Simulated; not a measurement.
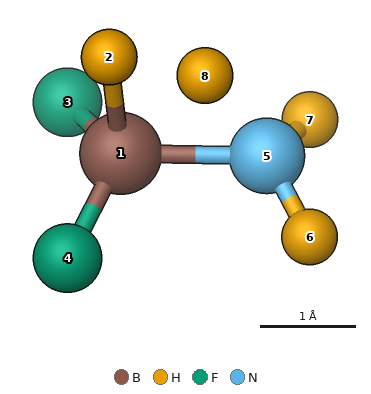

The starting structure (ball-and-stick view, seen at a tilt; atoms are numbered from 1 in the order of the input).

# Run report: BNH4F2, molecular dynamics (part 1 of 3)

- system: BNH4F2
- method: RKS LDA/def2-SVP

It belongs to a series of runs on one base structure; here: dynamics from the highest image of the converged band. Figures and captions count atoms from 1; the log counts them from 0 in places.

The input:
```yaml
crystal:
  periodic: [false, false, false]
  atoms:
    - { symbol: B, position_ang: [0.137616, -0.358513, 0.116269] }
    - { symbol: H, position_ang: [-0.317257, 0.333703, 1.303222] }
    - { symbol: F, position_ang: [1.401026, 0.056788, -0.071891] }
    - { symbol: F, position_ang: [-0.77438, -0.071736, -0.828371] }
    - { symbol: "N", position_ang: [0.014468, -1.777025, 0.698773] }
    - { symbol: H, position_ang: [-0.718204, -2.375601, 0.297721] }
    - { symbol: H, position_ang: [0.89455, -2.275262, 0.879978] }
    - { symbol: H, position_ang: [-0.322019, -0.695953, 1.471699] }
basis:
  gaussian: { orbitals: def2-SVP }
hamiltonian:
  xc: lda
md:
  timestep: 0.5
  n_steps: 200
  ensemble: nve
  temperature: 100.0
  initial_velocities: maxwell_boltzmann
  seed: 11314
```

Launch command:
```bash
dft run input.yaml --threads 1 --pin off --max-ram 2048MiB --backend cpu --events-out ev --progress --plain --runs-dir out
```

Log:
```
Engine: dft, aarch64-unknown-linux-gnu
Functional definition: SPW92
  exchange = slater_x
  correlation = pw_c
854 factors; their error is unknown
mean field evaluation 1: about -7599.7038 eV, gradient 6.2e1 eV
mean field evaluation 2: about -7582.0039 eV, gradient 1.1e2 eV
mean field evaluation 4: about -7606.7670 eV, gradient 6.4e0 eV
mean field evaluation 8: about -7606.8322 eV, gradient 2.9e-1 eV
mean field evaluation 16: about -7606.7909 eV, gradient 2.4e-4 eV
mean field -7606.79093753 eV, -279.5444108863 hartree, gradient 4.4e-5 eV, S^2 0.000000; 0 other end points of the search recorded, 0 dependent functions left out
the calculation of the forces begins
reference -7606.79096564 eV, -279.5444119193 hartree; 17, 17 occupied and 59, 59 virtual orbitals, 854 factors
md step     0: t =     0.00 fs  T =   100.0 K  F+E_penalty+E_count = -7606.79093753 eV  E_kin = 0.077556 eV  conserved = -7606.71338153 eV  (26 SCF iters)
these checks for a lower state are left out or cut short: starts, cluster_reference, orbital_swaps, neighbouring_geometries, increment
854 factors; their error is unknown
mean field -7606.78949401 eV, -279.5443578378 hartree, gradient 1.3e-5 eV, S^2 0.000000; 0 other end points of the search recorded, 0 dependent functions left out
the calculation of the forces begins
reference -7606.78952212 eV, -279.5443588707 hartree; 17, 17 occupied and 59, 59 virtual orbitals, 854 factors
md step     1: t =     0.50 fs  T =    98.2 K  F+E_penalty+E_count = -7606.78949401 eV  E_kin = 0.076135 eV  conserved = -7606.71335947 eV  (29 SCF iters)
[... from here on the SCF iterations and repeated set-up lines of each step are left out, up to the last step ...]
md step     2: t =     1.00 fs  T =    93.5 K  F+E_penalty+E_count = -7606.78581103 eV  E_kin = 0.072501 eV  conserved = -7606.71331035 eV  (29 SCF iters)
md step     3: t =     1.50 fs  T =    86.9 K  F+E_penalty+E_count = -7606.78065614 eV  E_kin = 0.067404 eV  conserved = -7606.71325199 eV  (29 SCF iters)
md step     4: t =     2.00 fs  T =    79.6 K  F+E_penalty+E_count = -7606.77494758 eV  E_kin = 0.061745 eV  conserved = -7606.71320249 eV  (29 SCF iters)
md step     5: t =     2.50 fs  T =    72.6 K  F+E_penalty+E_count = -7606.76946833 eV  E_kin = 0.056294 eV  conserved = -7606.71317445 eV  (29 SCF iters)
md step     6: t =     3.00 fs  T =    66.4 K  F+E_penalty+E_count = -7606.76466214 eV  E_kin = 0.051489 eV  conserved = -7606.71317281 eV  (29 SCF iters)
md step     7: t =     3.50 fs  T =    61.1 K  F+E_penalty+E_count = -7606.76056102 eV  E_kin = 0.047368 eV  conserved = -7606.71319257 eV  (29 SCF iters)
md step     8: t =     4.00 fs  T =    56.3 K  F+E_penalty+E_count = -7606.75686321 eV  E_kin = 0.043642 eV  conserved = -7606.71322102 eV  (29 SCF iters)
md step     9: t =     4.50 fs  T =    51.4 K  F+E_penalty+E_count = -7606.75313519 eV  E_kin = 0.039894 eV  conserved = -7606.71324139 eV  (30 SCF iters)
md step    10: t =     5.00 fs  T =    46.2 K  F+E_penalty+E_count = -7606.74907464 eV  E_kin = 0.035835 eV  conserved = -7606.71323919 eV  (30 SCF iters)
md step    11: t =     5.50 fs  T =    40.6 K  F+E_penalty+E_count = -7606.74473268 eV  E_kin = 0.031523 eV  conserved = -7606.71320954 eV  (30 SCF iters)
md step    12: t =     6.00 fs  T =    35.4 K  F+E_penalty+E_count = -7606.74058321 eV  E_kin = 0.027421 eV  conserved = -7606.71316175 eV  (30 SCF iters)
md step    13: t =     6.50 fs  T =    31.3 K  F+E_penalty+E_count = -7606.73737273 eV  E_kin = 0.024256 eV  conserved = -7606.71311708 eV  (30 SCF iters)
md step    14: t =     7.00 fs  T =    29.3 K  F+E_penalty+E_count = -7606.73579084 eV  E_kin = 0.022692 eV  conserved = -7606.71309860 eV  (30 SCF iters)
md step    15: t =     7.50 fs  T =    29.7 K  F+E_penalty+E_count = -7606.73611890 eV  E_kin = 0.023001 eV  conserved = -7606.71311777 eV  (30 SCF iters)
md step    16: t =     8.00 fs  T =    32.1 K  F+E_penalty+E_count = -7606.73805639 eV  E_kin = 0.024889 eV  conserved = -7606.71316720 eV  (30 SCF iters)
md step    17: t =     8.50 fs  T =    35.6 K  F+E_penalty+E_count = -7606.74083399 eV  E_kin = 0.027609 eV  conserved = -7606.71322461 eV  (26 SCF iters)
md step    18: t =     9.00 fs  T =    39.1 K  F+E_penalty+E_count = -7606.74355373 eV  E_kin = 0.030288 eV  conserved = -7606.71326537 eV  (30 SCF iters)
md step    19: t =     9.50 fs  T =    41.6 K  F+E_penalty+E_count = -7606.74556884 eV  E_kin = 0.032294 eV  conserved = -7606.71327476 eV  (30 SCF iters)
md step    20: t =    10.00 fs  T =    43.1 K  F+E_penalty+E_count = -7606.74671633 eV  E_kin = 0.033463 eV  conserved = -7606.71325335 eV  (30 SCF iters)
md step    21: t =    10.50 fs  T =    44.0 K  F+E_penalty+E_count = -7606.74731747 eV  E_kin = 0.034104 eV  conserved = -7606.71321340 eV  (30 SCF iters)
md step    22: t =    11.00 fs  T =    44.9 K  F+E_penalty+E_count = -7606.74798697 eV  E_kin = 0.034814 eV  conserved = -7606.71317299 eV  (30 SCF iters)
md step    23: t =    11.50 fs  T =    46.7 K  F+E_penalty+E_count = -7606.74935325 eV  E_kin = 0.036205 eV  conserved = -7606.71314818 eV  (31 SCF iters)
md step    24: t =    12.00 fs  T =    49.8 K  F+E_penalty+E_count = -7606.75180420 eV  E_kin = 0.038656 eV  conserved = -7606.71314835 eV  (30 SCF iters)
md step    25: t =    12.50 fs  T =    54.4 K  F+E_penalty+E_count = -7606.75533669 eV  E_kin = 0.042162 eV  conserved = -7606.71317431 eV  (30 SCF iters)
md step    26: t =    13.00 fs  T =    59.7 K  F+E_penalty+E_count = -7606.75954572 eV  E_kin = 0.046328 eV  conserved = -7606.71321746 eV  (30 SCF iters)
md step    27: t =    13.50 fs  T =    65.1 K  F+E_penalty+E_count = -7606.76375630 eV  E_kin = 0.050493 eV  conserved = -7606.71326319 eV  (30 SCF iters)
md step    28: t =    14.00 fs  T =    69.6 K  F+E_penalty+E_count = -7606.76725910 eV  E_kin = 0.053965 eV  conserved = -7606.71329399 eV  (30 SCF iters)
md step    29: t =    14.50 fs  T =    72.6 K  F+E_penalty+E_count = -7606.76958473 eV  E_kin = 0.056289 eV  conserved = -7606.71329615 eV  (30 SCF iters)
md step    30: t =    15.00 fs  T =    74.1 K  F+E_penalty+E_count = -7606.77071604 eV  E_kin = 0.057450 eV  conserved = -7606.71326592 eV  (31 SCF iters)
md step    31: t =    15.50 fs  T =    74.7 K  F+E_penalty+E_count = -7606.77113990 eV  E_kin = 0.057926 eV  conserved = -7606.71321351 eV  (30 SCF iters)
md step    32: t =    16.00 fs  T =    75.5 K  F+E_penalty+E_count = -7606.77168605 eV  E_kin = 0.058526 eV  conserved = -7606.71315973 eV  (30 SCF iters)
md step    33: t =    16.50 fs  T =    77.5 K  F+E_penalty+E_count = -7606.77320541 eV  E_kin = 0.060079 eV  conserved = -7606.71312605 eV  (31 SCF iters)
md step    34: t =    17.00 fs  T =    81.4 K  F+E_penalty+E_count = -7606.77624192 eV  E_kin = 0.063119 eV  conserved = -7606.71312259 eV  (28 SCF iters)
md step    35: t =    17.50 fs  T =    87.3 K  F+E_penalty+E_count = -7606.78087859 eV  E_kin = 0.067736 eV  conserved = -7606.71314219 eV  (26 SCF iters)
md step    36: t =    18.00 fs  T =    95.0 K  F+E_penalty+E_count = -7606.78684494 eV  E_kin = 0.073680 eV  conserved = -7606.71316496 eV  (30 SCF iters)
md step    37: t =    18.50 fs  T =   104.0 K  F+E_penalty+E_count = -7606.79381683 eV  E_kin = 0.080646 eV  conserved = -7606.71317068 eV  (29 SCF iters)
md step    38: t =    19.00 fs  T =   114.2 K  F+E_penalty+E_count = -7606.80173027 eV  E_kin = 0.088581 eV  conserved = -7606.71314899 eV  (28 SCF iters)
md step    39: t =    19.50 fs  T =   126.2 K  F+E_penalty+E_count = -7606.81094531 eV  E_kin = 0.097842 eV  conserved = -7606.71310295 eV  (28 SCF iters)
md step    40: t =    20.00 fs  T =   140.7 K  F+E_penalty+E_count = -7606.82219954 eV  E_kin = 0.109153 eV  conserved = -7606.71304663 eV  (29 SCF iters)
md step    41: t =    20.50 fs  T =   159.1 K  F+E_penalty+E_count = -7606.83639587 eV  E_kin = 0.123399 eV  conserved = -7606.71299722 eV  (28 SCF iters)
md step    42: t =    21.00 fs  T =   182.3 K  F+E_penalty+E_count = -7606.85433393 eV  E_kin = 0.141365 eV  conserved = -7606.71296893 eV  (29 SCF iters)
md step    43: t =    21.50 fs  T =   210.8 K  F+E_penalty+E_count = -7606.87648599 eV  E_kin = 0.163517 eV  conserved = -7606.71296890 eV  (29 SCF iters)
md step    44: t =    22.00 fs  T =   244.8 K  F+E_penalty+E_count = -7606.90288375 eV  E_kin = 0.189888 eV  conserved = -7606.71299572 eV  (28 SCF iters)
md step    45: t =    22.50 fs  T =   283.8 K  F+E_penalty+E_count = -7606.93314105 eV  E_kin = 0.220101 eV  conserved = -7606.71304042 eV  (28 SCF iters)
md step    46: t =    23.00 fs  T =   326.9 K  F+E_penalty+E_count = -7606.96659951 eV  E_kin = 0.253511 eV  conserved = -7606.71308899 eV  (28 SCF iters)
md step    47: t =    23.50 fs  T =   373.2 K  F+E_penalty+E_count = -7607.00255475 eV  E_kin = 0.289428 eV  conserved = -7606.71312646 eV  (29 SCF iters)
md step    48: t =    24.00 fs  T =   422.1 K  F+E_penalty+E_count = -7607.04049161 eV  E_kin = 0.327348 eV  conserved = -7606.71314318 eV  (29 SCF iters)
md step    49: t =    24.50 fs  T =   473.3 K  F+E_penalty+E_count = -7607.08023395 eV  E_kin = 0.367094 eV  conserved = -7606.71314016 eV  (28 SCF iters)
md step    50: t =    25.00 fs  T =   527.1 K  F+E_penalty+E_count = -7607.12192500 eV  E_kin = 0.408794 eV  conserved = -7606.71313105 eV  (29 SCF iters)
md step    51: t =    25.50 fs  T =   583.7 K  F+E_penalty+E_count = -7607.16581298 eV  E_kin = 0.452676 eV  conserved = -7606.71313735 eV  (28 SCF iters)
md step    52: t =    26.00 fs  T =   643.1 K  F+E_penalty+E_count = -7607.21192070 eV  E_kin = 0.498744 eV  conserved = -7606.71317712 eV  (29 SCF iters)
md step    53: t =    26.50 fs  T =   704.7 K  F+E_penalty+E_count = -7607.25977084 eV  E_kin = 0.546518 eV  conserved = -7606.71325299 eV  (29 SCF iters)
md step    54: t =    27.00 fs  T =   767.2 K  F+E_penalty+E_count = -7607.30834007 eV  E_kin = 0.594991 eV  conserved = -7606.71334951 eV  (26 SCF iters)
md step    55: t =    27.50 fs  T =   828.9 K  F+E_penalty+E_count = -7607.35628906 eV  E_kin = 0.642849 eV  conserved = -7606.71344028 eV  (27 SCF iters)
md step    56: t =    28.00 fs  T =   888.2 K  F+E_penalty+E_count = -7607.40235130 eV  E_kin = 0.688847 eV  conserved = -7606.71350428 eV  (27 SCF iters)
md step    57: t =    28.50 fs  T =   944.0 K  F+E_penalty+E_count = -7607.44565773 eV  E_kin = 0.732123 eV  conserved = -7606.71353447 eV  (27 SCF iters)
md step    58: t =    29.00 fs  T =   995.8 K  F+E_penalty+E_count = -7607.48584129 eV  E_kin = 0.772301 eV  conserved = -7606.71353980 eV  (28 SCF iters)
md step    59: t =    29.50 fs  T =  1043.6 K  F+E_penalty+E_count = -7607.52290721 eV  E_kin = 0.809371 eV  conserved = -7606.71353584 eV  (28 SCF iters)
md step    60: t =    30.00 fs  T =  1087.6 K  F+E_penalty+E_count = -7607.55700056 eV  E_kin = 0.843467 eV  conserved = -7606.71353387 eV  (28 SCF iters)
md step    61: t =    30.50 fs  T =  1127.8 K  F+E_penalty+E_count = -7607.58822981 eV  E_kin = 0.874693 eV  conserved = -7606.71353636 eV  (28 SCF iters)
md step    62: t =    31.00 fs  T =  1164.4 K  F+E_penalty+E_count = -7607.61662444 eV  E_kin = 0.903086 eV  conserved = -7606.71353893 eV  (27 SCF iters)
md step    63: t =    31.50 fs  T =  1197.4 K  F+E_penalty+E_count = -7607.64219955 eV  E_kin = 0.928665 eV  conserved = -7606.71353484 eV  (27 SCF iters)
md step    64: t =    32.00 fs  T =  1226.9 K  F+E_penalty+E_count = -7607.66505240 eV  E_kin = 0.951532 eV  conserved = -7606.71352040 eV  (27 SCF iters)
md step    65: t =    32.50 fs  T =  1253.2 K  F+E_penalty+E_count = -7607.68542625 eV  E_kin = 0.971932 eV  conserved = -7606.71349413 eV  (27 SCF iters)
md step    66: t =    33.00 fs  T =  1276.9 K  F+E_penalty+E_count = -7607.70373319 eV  E_kin = 0.990276 eV  conserved = -7606.71345723 eV  (27 SCF iters)
md step    67: t =    33.50 fs  T =  1298.6 K  F+E_penalty+E_count = -7607.72053827 eV  E_kin = 1.007125 eV  conserved = -7606.71341280 eV  (27 SCF iters)
md step    68: t =    34.00 fs  T =  1319.2 K  F+E_penalty+E_count = -7607.73650470 eV  E_kin = 1.023137 eV  conserved = -7606.71336800 eV  (27 SCF iters)
md step    69: t =    34.50 fs  T =  1339.6 K  F+E_penalty+E_count = -7607.75227873 eV  E_kin = 1.038945 eV  conserved = -7606.71333416 eV  (27 SCF iters)
md step    70: t =    35.00 fs  T =  1360.3 K  F+E_penalty+E_count = -7607.76831734 eV  E_kin = 1.054994 eV  conserved = -7606.71332369 eV  (27 SCF iters)
md step    71: t =    35.50 fs  T =  1381.4 K  F+E_penalty+E_count = -7607.78470943 eV  E_kin = 1.071366 eV  conserved = -7606.71334351 eV  (27 SCF iters)
md step    72: t =    36.00 fs  T =  1402.5 K  F+E_penalty+E_count = -7607.80107931 eV  E_kin = 1.087688 eV  conserved = -7606.71339169 eV  (27 SCF iters)
md step    73: t =    36.50 fs  T =  1422.4 K  F+E_penalty+E_count = -7607.81662714 eV  E_kin = 1.103170 eV  conserved = -7606.71345761 eV  (27 SCF iters)
md step    74: t =    37.00 fs  T =  1439.9 K  F+E_penalty+E_count = -7607.83029261 eV  E_kin = 1.116765 eV  conserved = -7606.71352805 eV  (27 SCF iters)
md step    75: t =    37.50 fs  T =  1453.6 K  F+E_penalty+E_count = -7607.84096322 eV  E_kin = 1.127372 eV  conserved = -7606.71359101 eV  (26 SCF iters)
md step    76: t =    38.00 fs  T =  1462.2 K  F+E_penalty+E_count = -7607.84766199 eV  E_kin = 1.134024 eV  conserved = -7606.71363765 eV  (27 SCF iters)
md step    77: t =    38.50 fs  T =  1464.8 K  F+E_penalty+E_count = -7607.84968683 eV  E_kin = 1.136025 eV  conserved = -7606.71366175 eV  (26 SCF iters)
md step    78: t =    39.00 fs  T =  1460.9 K  F+E_penalty+E_count = -7607.84670018 eV  E_kin = 1.133039 eV  conserved = -7606.71366120 eV  (27 SCF iters)
md step    79: t =    39.50 fs  T =  1450.7 K  F+E_penalty+E_count = -7607.83875317 eV  E_kin = 1.125114 eV  conserved = -7606.71363888 eV  (27 SCF iters)
md step    80: t =    40.00 fs  T =  1434.6 K  F+E_penalty+E_count = -7607.82622680 eV  E_kin = 1.112624 eV  conserved = -7606.71360317 eV  (27 SCF iters)
md step    81: t =    40.50 fs  T =  1413.3 K  F+E_penalty+E_count = -7607.80969221 eV  E_kin = 1.096128 eV  conserved = -7606.71356439 eV  (27 SCF iters)
md step    82: t =    41.00 fs  T =  1387.7 K  F+E_penalty+E_count = -7607.78973980 eV  E_kin = 1.076208 eV  conserved = -7606.71353135 eV  (27 SCF iters)
md step    83: t =    41.50 fs  T =  1358.2 K  F+E_penalty+E_count = -7607.76684759 eV  E_kin = 1.053342 eV  conserved = -7606.71350544 eV  (27 SCF iters)
md step    84: t =    42.00 fs  T =  1325.3 K  F+E_penalty+E_count = -7607.74136098 eV  E_kin = 1.027881 eV  conserved = -7606.71347995 eV  (27 SCF iters)
md step    85: t =    42.50 fs  T =  1289.6 K  F+E_penalty+E_count = -7607.71360154 eV  E_kin = 1.000159 eV  conserved = -7606.71344290 eV  (27 SCF iters)
md step    86: t =    43.00 fs  T =  1251.6 K  F+E_penalty+E_count = -7607.68405828 eV  E_kin = 0.970674 eV  conserved = -7606.71338399 eV  (28 SCF iters)
md step    87: t =    43.50 fs  T =  1212.4 K  F+E_penalty+E_count = -7607.65355396 eV  E_kin = 0.940251 eV  conserved = -7606.71330249 eV  (28 SCF iters)
md step    88: t =    44.00 fs  T =  1173.4 K  F+E_penalty+E_count = -7607.62326574 eV  E_kin = 0.910055 eV  conserved = -7606.71321107 eV  (28 SCF iters)
md step    89: t =    44.50 fs  T =  1136.5 K  F+E_penalty+E_count = -7607.59454055 eV  E_kin = 0.881408 eV  conserved = -7606.71313217 eV  (28 SCF iters)
md step    90: t =    45.00 fs  T =  1103.0 K  F+E_penalty+E_count = -7607.56856461 eV  E_kin = 0.855478 eV  conserved = -7606.71308639 eV  (28 SCF iters)
```

Time and hardware: the LDA/def2-SVP dynamics run behind this (8 atoms in its input) took 2.7 min on one thread of Arm Neoverse V2, with a peak memory of 0.14 GiB. The host was shared, and the program was a development build.
